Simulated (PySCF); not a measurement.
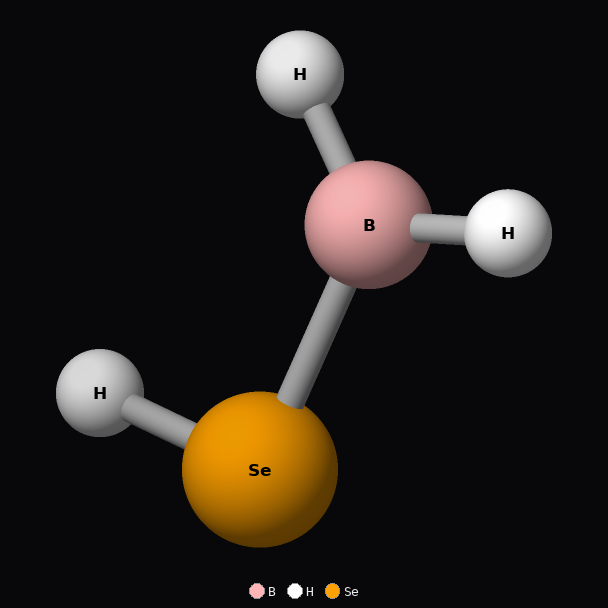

Computed geometry: PBE0-D4/def2-TZVP optimisation. No frequency run is at hand to confirm it as a minimum. Method: RHF-CCSD(T), frozen core/def2-TZVPP, density fitting (PySCF 2.14.0).

What does the calculation give?

The species is BH3Se.
- T1 diagnostic: 0.013

Timing: the CCSD(T)/def2-TZVPP run behind this (5 atoms in its input) needed 40 s of wall time on 4 threads of AMD EPYC 7R43. The host was shared, so the time is rough.
